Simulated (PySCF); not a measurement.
# C7H7FO3: what the fields show

| atom | x (Å) | y (Å) | z (Å) |
| --- | --- | --- | --- |
| C | 2.5077 | -0.1484 | -0.0160 |
| C | 1.3743 | -0.2810 | 0.6465 |
| C | 0.0285 | 0.0037 | 0.0358 |
| O | -0.0379 | 1.3261 | -0.5356 |
| C | 0.3135 | 2.3558 | 0.2256 |
| O | 0.7712 | 2.3307 | 1.3233 |
| C | -0.3570 | -0.9519 | -1.0741 |
| C | -1.5566 | -1.4438 | -0.8249 |
| C | -2.0678 | -0.8255 | 0.4505 |
| F | -3.0869 | 0.0622 | 0.1513 |
| O | -0.9886 | -0.1617 | 1.0016 |
| H | 2.5366 | 0.1947 | -1.0374 |
| H | 3.4533 | -0.3605 | 0.4494 |
| H | 1.3328 | -0.5990 | 1.6755 |
| H | 0.1168 | 3.2747 | -0.3547 |
| H | 0.2924 | -1.1306 | -1.9073 |
| H | -2.1492 | -2.1201 | -1.4088 |
| H | -2.4920 | -1.5189 | 1.1880 |

Geometry: GFN2-xTB.

Level of theory: PySCF 2.14.0, PBE0/pcSseg-1, SCF density, gas phase, non-relativistic.

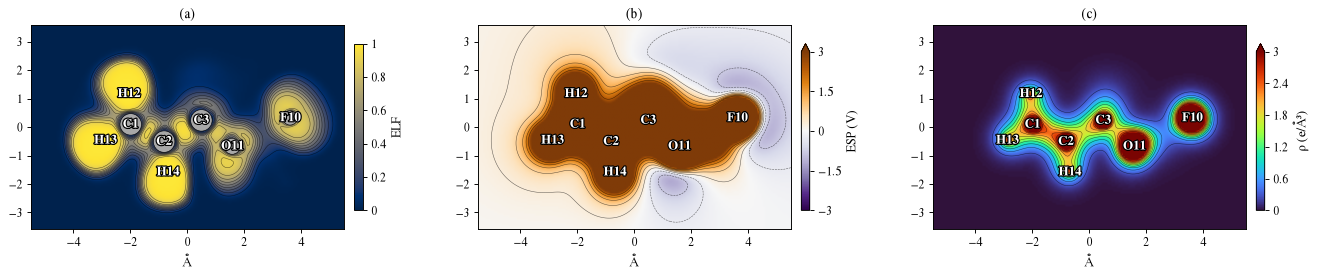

Figure 1. (a) electron localisation function; (b) electrostatic potential; (c) electron density on the plane of atoms C2, C1 and H12. Grey discs cover the atomic cores in the ELF map.

Question: Read the bonding off the picture.

Answer: The section cuts through C, F, O and H sites.
C–C (1.32 Å): ρ is about 2.3 e/Å³ halfway; the ELF peaks at about 0.90 between the atoms: a multiple bond.
C–H (1.08 Å): the density is about 2 e/Å³ at the midpoint; the ELF climbs to about 1 towards the hydrogen, as it does in any bond to H; an ordinary covalent bond to hydrogen.
C–C (1.51 Å): ρ is about 1.8 e/Å³ halfway; the ELF peaks at about 0.95 between the atoms: a shared electron pair.
The ELF also peaks beside O11 and F10, away from the bonds: lone-pair regions.
In this plane, outside the dense part of the molecule, the potential is most negative (−1.2 V) near O11.

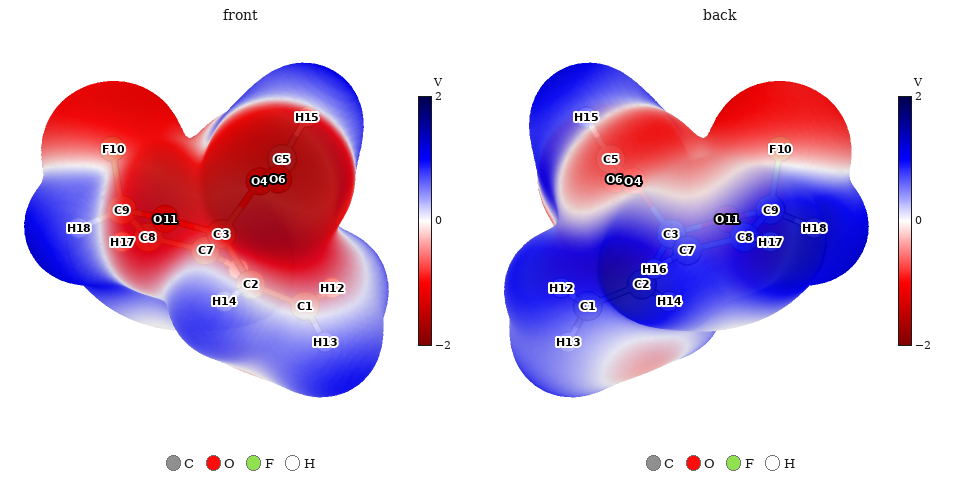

Figure 2. The molecular electrostatic potential painted on the density surface at 0.002 e/bohr³, seen from the front and from behind; red is negative and blue positive.

Question: Where is the surface potential most negative and most positive?

Answer: The most negative region (about −1.7 V) lies over O6, the most positive (about +1.4 V) over H16 and H17. O6 is a likely acceptor of a hydrogen bond.

Question: How polar is the molecule by this calculation?

Answer: Its dipole moment is 3.68 D.

The PBE0/pcSseg-1 NMR shielding run behind this (18 atoms in its input) took 66 s (wall time) on one thread of Arm Neoverse V1, with a peak memory of 1.1 GiB. The host was shared, so the time is rough.
